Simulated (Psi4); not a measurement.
## Li₄H₄: energy and gradient calculation

- system: Li₄H₄ ((LiH)4 cube), multiplicity 3
- method: BHLYP/def2-TZVP, UKS (Psi4 1.11)

The geometry is that of the parent species in another charge or spin state. The geometry comes from this level: GFN1-xTB.

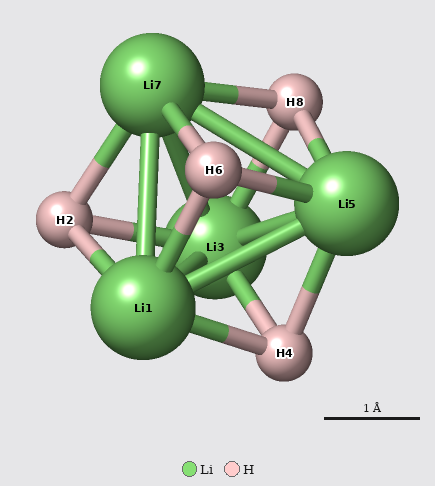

*The structure (ball-and-stick view, seen at a tilt; atoms are numbered from 1 in the order of the input). Sticks mark near contacts.*

Bond lengths as drawn: H–Li 1.82 to 1.84 Å and Li–Li 2.42 Å.

Input (input.inp):
```
memory 1.6 GB

molecule {
  0 3
  Li     2.44396390     0.61533262     1.21925130
  H      1.02236073     2.81561634    -1.04556657
  Li    -1.88265855     1.97725824     0.61901759
  H     -0.37582873     0.12783997     3.14199094
  Li    -0.91695181    -2.47907501     0.92898936
  H      2.12684896    -2.24072386    -0.70842053
  Li     0.34181366    -0.12086688    -2.77905014
  H     -2.75956706    -0.69536252    -1.37623084
  units au
  symmetry c1
}

set {
  basis                def2-TZVP
  reference            uks
  puream               true
  e_convergence        1e-09
  d_convergence        1e-08
  scf_type             pk
  dft_radial_points    99
  dft_spherical_points 590
  maxiter              200
}

result, w = gradient('bhhlyp', return_wfn=True)
```

Run as:
```bash
psi4 -i input.inp -o input.out -n 1
```

The program's output:
```
Psi4 1.11 release

  Memory set to   1.490 GiB by Python driver.

gradient() will perform analytic gradient computation.

   => Loading Basis Set <=

    Name: DEF2-TZVP
    Role: ORBITAL
    Keyword: BASIS

         ---------------------------------------------------------
                                   SCF
                              UKS Reference
                        1 Threads,   1525 MiB Core
         ---------------------------------------------------------

  ==> Geometry <==

    Molecular point group: c1
    Full point group: C1

    Geometry (in Bohr), charge = 0, multiplicity = 3:

       Center              X                  Y                   Z               Mass
    ------------   -----------------  -----------------  -----------------  -----------------
         LI           2.446553965903     0.616708124598     1.221459311329     7.016003436600
         H            1.024950795903     2.816991844598    -1.043358558671     1.007825032230
         LI          -1.880068484097     1.978633744598     0.621225601329     7.016003436600
         H           -0.373238664097     0.129215474598     3.144198951329     1.007825032230
         LI          -0.914361744097    -2.477699505402     0.931197371329     7.016003436600
         H            2.129439025903    -2.239348355402    -0.706212518671     1.007825032230
         LI           0.344403725903    -0.119491375402    -2.776842128671     7.016003436600
         H           -2.756976994097    -0.693987015402    -1.374022828671     1.007825032230

  Running in c1 symmetry.

  Rotational constants: A =      0.34687  B =      0.34639  C =      0.34623 [cm^-1]
  Rotational constants: A =  10398.88467  B =  10384.63144  C =  10379.64362 [MHz]
  Nuclear repulsion =   25.384956689264460

  Charge       = 0
  Multiplicity = 3
  Electrons    = 16
  Nalpha       = 9
  Nbeta        = 7

  ==> Algorithm <==

  SCF Algorithm Type is PK.
  DIIS enabled.
  MOM disabled.
  Fractional occupation disabled.
  Guess Type is SAD.
  Energy threshold   = 1.00e-09
  Density threshold  = 1.00e-08
  Integral threshold = 1.00e-12

  ==> Primary Basis <==

  Basis Set: DEF2-TZVP
    Blend: DEF2-TZVP
    Number of shells: 48
    Number of basis functions: 80
    Number of Cartesian functions: 80
    Spherical Harmonics?: true
    Max angular momentum: 1

  ==> DFT Potential <==

   => LibXC <=

    Version 7.1.2

   => Composite Functional: BHANDHLYP <=

    BHandHLYP Hyb-GGA Exchange-Correlation Functional

    Defined through Gaussian implementation.

    Deriv               =              1
    GGA                 =           TRUE
    Meta                =          FALSE

    Exchange Hybrid     =           TRUE
    MP2 Hybrid          =          FALSE

   => Exchange Functionals <=

    0.5000         Becke 88

   => Exact (HF) Exchange <=

    0.5000               HF

   => Correlation Functionals <=

    1.0000   Lee, Yang & Parr

   => LibXC Density Thresholds  <==

    XC_HYB_GGA_XC_BHANDHLYP:  1.00E-15

   => Molecular Quadrature <=

    Radial Scheme          =       TREUTLER
    Pruning Scheme         =           NONE
    Nuclear Scheme         =       TREUTLER

    Blocking Scheme        =         OCTREE
    BS radius alpha        =              1
    Pruning alpha          =              1
    Radial Points          =             99
    Spherical Points       =            590
    Total Points           =         431624
    Total Blocks           =           3190
    Max Points             =            256
    Max Functions          =             77
    Weights Tolerance      =       1.00E-15

  ==> Integral Setup <==

  Using in-core PK algorithm.
   Calculation information:
      Number of atoms:                   8
      Number of AO shells:              48
      Number of primitives:             80
      Number of atomic orbitals:        80
      Number of basis functions:        80

      Integral cutoff                 1.00e-12
      Number of threads:                 1

  Performing in-core PK
  Using 10500840 doubles for integral storage.
  We computed 641777 shell quartets total.
  Whereas there are 692076 unique shell quartets.

  ==> DiskJK: Disk-Based J/K Matrices <==

    J tasked:                  Yes
    K tasked:                  Yes
    wK tasked:                  No
    Memory [MiB]:              386
    Schwarz Cutoff:          1E-12

  Cached 100.0% of DFT collocation blocks in 0.740 [GiB].

  Minimum eigenvalue in the overlap matrix is 8.9017913972E-03.
  Reciprocal condition number of the overlap matrix is 9.8832254374E-04.
    Using symmetric orthogonalization.

  ==> Pre-Iterations <==

  SCF Guess: Superposition of Atomic Densities via on-the-fly atomic UHF (no occupation information).

   -------------------------
    Irrep   Nso     Nmo
   -------------------------
     A         80      80
   -------------------------
    Total      80      80
   -------------------------

  ==> Iterations <==

                        Total Energy        Delta E     RMS |[F,P]|

   @UKS iter SAD:   -31.97221429309479   -3.19722e+01   0.00000e+00
   @UKS iter   1:   -32.26111752901367   -2.88903e-01   2.70406e-03 DIIS/ADIIS
   @UKS iter   2:   -32.30380811598759   -4.26906e-02   1.06842e-03 DIIS/ADIIS
   @UKS iter   3:   -32.31153232261673   -7.72421e-03   2.78397e-04 DIIS/ADIIS
   @UKS iter   4:   -32.31231442290179   -7.82100e-04   1.01955e-04 DIIS/ADIIS
   @UKS iter   5:   -32.31261061949541   -2.96197e-04   5.89602e-05 DIIS
   @UKS iter   6:   -32.31274281838455   -1.32199e-04   4.11109e-05 DIIS
   @UKS iter   7:   -32.31285281278721   -1.09994e-04   4.11898e-05 DIIS
   @UKS iter   8:   -32.31293716977449   -8.43570e-05   4.16170e-05 DIIS
   @UKS iter   9:   -32.31308311040091   -1.45941e-04   4.11817e-05 DIIS
   @UKS iter  10:   -32.31365291048355   -5.69800e-04   2.82246e-05 DIIS
   @UKS iter  11:   -32.31376780808321   -1.14898e-04   2.65816e-05 DIIS
   @UKS iter  12:   -32.31402808667058   -2.60279e-04   6.64839e-05 DIIS
   @UKS iter  13:   -32.31389847101745    1.29616e-04   6.13733e-05 DIIS
   @UKS iter  14:   -32.31396228100080   -6.38100e-05   7.60233e-05 DIIS
   @UKS iter  15:   -32.31406869555668   -1.06415e-04   4.41198e-05 DIIS
   @UKS iter  16:   -32.31406126722359    7.42833e-06   6.72125e-05 DIIS
   @UKS iter  17:   -32.31408115851545   -1.98913e-05   6.05177e-05 DIIS
   @UKS iter  18:   -32.31409835426426   -1.71957e-05   5.02598e-05 DIIS
   @UKS iter  19:   -32.31411599710669   -1.76428e-05   3.66397e-05 DIIS
   @UKS iter  20:   -32.31413591898349   -1.99219e-05   4.94217e-06 DIIS
   @UKS iter  21:   -32.31411958050004    1.63385e-05   3.03269e-05 DIIS
   @UKS iter  22:   -32.31412397334888   -4.39285e-06   2.52758e-05 DIIS
   @UKS iter  23:   -32.31411686819472    7.10515e-06   1.96598e-05 DIIS
   @UKS iter  24:   -32.31412157541045   -4.70722e-06   1.24701e-05 DIIS
   @UKS iter  25:   -32.31413276077775   -1.11854e-05   5.37203e-06 DIIS
   @UKS iter  26:   -32.31413104409100    1.71669e-06   9.76722e-06 DIIS
   @UKS iter  27:   -32.31412909433221    1.94976e-06   1.04459e-05 DIIS
   @UKS iter  28:   -32.31414281634372   -1.37220e-05   5.07817e-06 DIIS
   @UKS iter  29:   -32.31414543558827   -2.61924e-06   4.37875e-06 DIIS
   @UKS iter  30:   -32.31415618692107   -1.07513e-05   4.14714e-06 DIIS
   @UKS iter  31:   -32.31417507472545   -1.88878e-05   5.49521e-06 DIIS
   @UKS iter  32:   -32.31416895030829    6.12442e-06   4.68879e-06 DIIS
   @UKS iter  33:   -32.31418237982174   -1.34295e-05   6.34111e-06 DIIS
   @UKS iter  34:   -32.31418271329236   -3.33471e-07   1.58938e-06 DIIS
   @UKS iter  35:   -32.31418294160373   -2.28311e-07   3.45751e-06 DIIS
   @UKS iter  36:   -32.31418308590796   -1.44304e-07   1.58649e-06 DIIS
   @UKS iter  37:   -32.31418308776310   -1.85514e-09   7.24699e-07 DIIS
   @UKS iter  38:   -32.31418312476704   -3.70039e-08   6.03896e-07 DIIS
   @UKS iter  39:   -32.31418313082600   -6.05895e-09   1.69615e-07 DIIS
   @UKS iter  40:   -32.31418313137994   -5.53946e-10   2.86459e-08 DIIS
   @UKS iter  41:   -32.31418313144871   -6.87663e-11   1.04663e-08 DIIS
   @UKS iter  42:   -32.31418313145204   -3.33245e-12   5.09144e-09 DIIS
  Energy and wave function converged.

  ==> Post-Iterations <==

   Electrons on quadrature grid:
      Nalpha   =    8.9999941824 ; deviation = -5.818e-06
      Nbeta    =    6.9999961351 ; deviation = -3.865e-06
      Ntotal   =   15.9999903175 ; deviation = -9.682e-06

   @Spin Contamination Metric:   1.987513482E-02
   @S^2 Expected:                2.000000000E+00
   @S^2 Observed:                2.019875135E+00
   @S   Expected:                1.000000000E+00
   @S   Observed:                1.000000000E+00

    Orbital Energies [Eh]
    ---------------------

    Alpha Occupied:

       1A     -2.186267     2A     -2.184508     3A     -2.181571
       4A     -2.180497     5A     -0.485770     6A     -0.437850
       7A     -0.350537     8A     -0.319877     9A     -0.095671

    Alpha Virtual:

      10A     -0.019617    11A     -0.017042    12A     -0.014764
      13A      0.020602    14A      0.023741    15A      0.083494
      16A      0.086649    17A      0.087680    18A      0.100426
      19A      0.117368    20A      0.120806    21A      0.123615
      22A      0.124893    23A      0.128317    24A      0.133518
      25A      0.168809    26A      0.200532    27A      0.208852
      28A      0.209078    29A      0.396336    30A      0.400063
      31A      0.430973    32A      0.437128    33A      0.479196
      34A      0.481072    35A      0.511188    36A      0.537894
      37A      0.550679    38A      0.564841    39A      0.569593
      40A      0.574249    41A      0.575443    42A      0.644515
      43A      0.645400    44A      0.646620    45A      1.492714
      46A      1.508391    47A      1.518215    48A      1.536727
      49A      1.538289    50A      1.589118    51A      1.627788
      52A      1.653944    53A      1.683839    54A      1.686130
      55A      1.700200    56A      1.787493    57A      1.795049
      58A      1.802276    59A      1.847847    60A      1.879210
      61A      2.477069    62A      2.524211    63A      2.616666
      64A      2.738260    65A      6.005015    66A      6.005982
      67A      6.006198    68A      6.035778    69A      6.039175
      70A      6.040725    71A      6.055388    72A      6.057634
      73A      6.060543    74A      6.122419    75A      6.122918
      76A      6.124299    77A     14.463740    78A     14.466302
      79A     14.468502    80A     14.891274

    Beta Occupied:

       1A     -2.184793     2A     -2.182972     3A     -2.181343
       4A     -2.180523     5A     -0.399773     6A     -0.320206
       7A     -0.314114

    Beta Virtual:

       8A     -0.210522     9A     -0.022796    10A     -0.009530
      11A     -0.000988    12A      0.002348    13A      0.024168
      14A      0.025152    15A      0.083377    16A      0.088218
      17A      0.092475    18A      0.104417    19A      0.119815
      20A      0.126528    21A      0.126839    22A      0.131833
      23A      0.133565    24A      0.136361    25A      0.183996
      26A      0.210088    27A      0.215466    28A      0.217085
      29A      0.413514    30A      0.421694    31A      0.432543
      32A      0.452014    33A      0.480801    34A      0.480922
      35A      0.536864    36A      0.545029    37A      0.550627
      38A      0.566599    39A      0.569483    40A      0.572369
      41A      0.577038    42A      0.645284    43A      0.647388
      44A      0.647756    45A      1.518444    46A      1.521042
      47A      1.525945    48A      1.580811    49A      1.589030
      50A      1.612187    51A      1.670575    52A      1.683026
      53A      1.692381    54A      1.704934    55A      1.710217
      56A      1.808486    57A      1.810535    58A      1.814377
      59A      1.848438    60A      1.891530    61A      2.555814
      62A      2.581558    63A      2.615423    64A      2.755229
      65A      6.005663    66A      6.006034    67A      6.006136
      68A      6.036479    69A      6.038997    70A      6.040941
      71A      6.055459    72A      6.057521    73A      6.059843
      74A      6.122457    75A      6.123065    76A      6.124193
      77A     14.464427    78A     14.465837    79A     14.466983
      80A     14.890775

    Final Occupation by Irrep:
              A
    DOCC [     7 ]
    SOCC [     2 ]
    NA   [     9 ]
    NB   [     7 ]

  @UKS Final Energy:   -32.31418313145204

   => Energetics <=

    Nuclear Repulsion Energy =             25.3849566892644596
    One-Electron Energy =                 -91.8749183227612889
    Two-Electron Energy =                  38.8273219211208342
    DFT Exchange-Correlation Energy =      -4.6515434190760452
    Empirical Dispersion Energy =           0.0000000000000000
    VV10 Nonlocal Energy =                  0.0000000000000000
    Total Energy =                        -32.3141831314520402

  UHF NO Occupations:
  HONO-2 :    7  A 1.9901687
  HONO-1 :    8  A 1.0000000
  HONO-0 :    9  A 1.0000000
  LUNO+0 :   10  A 0.0098313
  LUNO+1 :   11  A 0.0000889
  LUNO+2 :   12  A 0.0000651
  LUNO+3 :   13  A 0.0000002

Computation Completed

Properties will be evaluated at   0.000000,   0.000000,   0.000000 [a0]

Properties computed using the SCF density matrix

 Multipole Moments:

 ------------------------------------------------------------------------------------
     Multipole            Electronic (a.u.)      Nuclear  (a.u.)        Total (a.u.)
 ------------------------------------------------------------------------------------

 L = 1.  Multiply by 2.5417464519 to convert [e a0] to [Debye]
 Dipole X            :         -0.1624043            0.0137566           -0.1486477
 Dipole Y            :         -0.7703158            0.0073249           -0.7629909
 Dipole Z            :         -0.5690753            0.0117255           -0.5573498
 Magnitude           :                                                    0.9564988

 ------------------------------------------------------------------------------------

	total time  =         45 seconds =       0.75 minutes

         ------------------------------------------------------------
                                   SCF GRAD
         ------------------------------------------------------------

  ==> Geometry <==

    Molecular point group: c1
    Full point group: C1

    Geometry (in Bohr), charge = 0, multiplicity = 3:

       Center              X                  Y                   Z               Mass
    ------------   -----------------  -----------------  -----------------  -----------------
         LI           2.446553965903     0.616708124598     1.221459311329     7.016003436600
         H            1.024950795903     2.816991844598    -1.043358558671     1.007825032230
         LI          -1.880068484097     1.978633744598     0.621225601329     7.016003436600
         H           -0.373238664097     0.129215474598     3.144198951329     1.007825032230
         LI          -0.914361744097    -2.477699505402     0.931197371329     7.016003436600
         H            2.129439025903    -2.239348355402    -0.706212518671     1.007825032230
         LI           0.344403725903    -0.119491375402    -2.776842128671     7.016003436600
         H           -2.756976994097    -0.693987015402    -1.374022828671     1.007825032230

  Nuclear repulsion =   25.384956689264460

  ==> Basis Set <==

  Basis Set: DEF2-TZVP
    Blend: DEF2-TZVP
    Number of shells: 48
    Number of basis functions: 80
    Number of Cartesian functions: 80
    Spherical Harmonics?: true
    Max angular momentum: 1

  ==> DirectJKGrad: Integral-Direct SCF Gradients <==

    Gradient:                    1
    J tasked:                  Yes
    K tasked:                  Yes
    wK tasked:                  No
    Integrals threads:           1
    Schwarz Cutoff:          1E-12

  ==> DFT Potential <==

   => LibXC <=

    Version 7.1.2

   => Composite Functional: BHANDHLYP <=

    BHandHLYP Hyb-GGA Exchange-Correlation Functional

    Defined through Gaussian implementation.

    Deriv               =              1
    GGA                 =           TRUE
    Meta                =          FALSE

    Exchange Hybrid     =           TRUE
    MP2 Hybrid          =          FALSE

   => Exchange Functionals <=

    0.5000         Becke 88

   => Exact (HF) Exchange <=

    0.5000               HF

   => Correlation Functionals <=

    1.0000   Lee, Yang & Parr

   => LibXC Density Thresholds  <==

    XC_HYB_GGA_XC_BHANDHLYP:  1.00E-15

   => Molecular Quadrature <=

    Radial Scheme          =       TREUTLER
    Pruning Scheme         =           NONE
    Nuclear Scheme         =       TREUTLER

    Blocking Scheme        =         OCTREE
    BS radius alpha        =              1
    Pruning alpha          =              1
    Radial Points          =             99
    Spherical Points       =            590
    Total Points           =         431624
    Total Blocks           =           3190
    Max Points             =            256
    Max Functions          =             77
    Weights Tolerance      =       1.00E-15

  -Total Gradient:
     Atom            X                  Y                   Z
    ------   -----------------  -----------------  -----------------
       1       -0.026286227168     0.003793692303    -0.005479681459
       2        0.002873699994     0.004372605406    -0.011349778284
       3        0.024204555553    -0.012016239004     0.000678104006
       4       -0.003484655401    -0.008435416144     0.008152763756
       5        0.002819510370     0.013277051115     0.008702799460
       6        0.006697195778    -0.008900357572    -0.003959691237
       7        0.002285026437     0.011859922171     0.008953366625
       8       -0.009109400042    -0.003952046417    -0.005696297722

	total time  =          3 seconds =       0.05 minutes

    Psi4 run time: 0:00:47.44
```

Key numbers:

| quantity | value |
| --- | --- |
| outcome | converged |
| total energy | −32.314183 hartree |
| basis functions | 80 |
| largest force | 1.394 eV/Å |
| ⟨S²⟩ | 2.020 |
| dipole moment | 2.43 D |
| hardware | 1 thread of Intel Xeon (Granite Rapids), 64 GiB of memory available, shared host |
| wall time | 49 s |
| peak memory | 1.1 GiB |
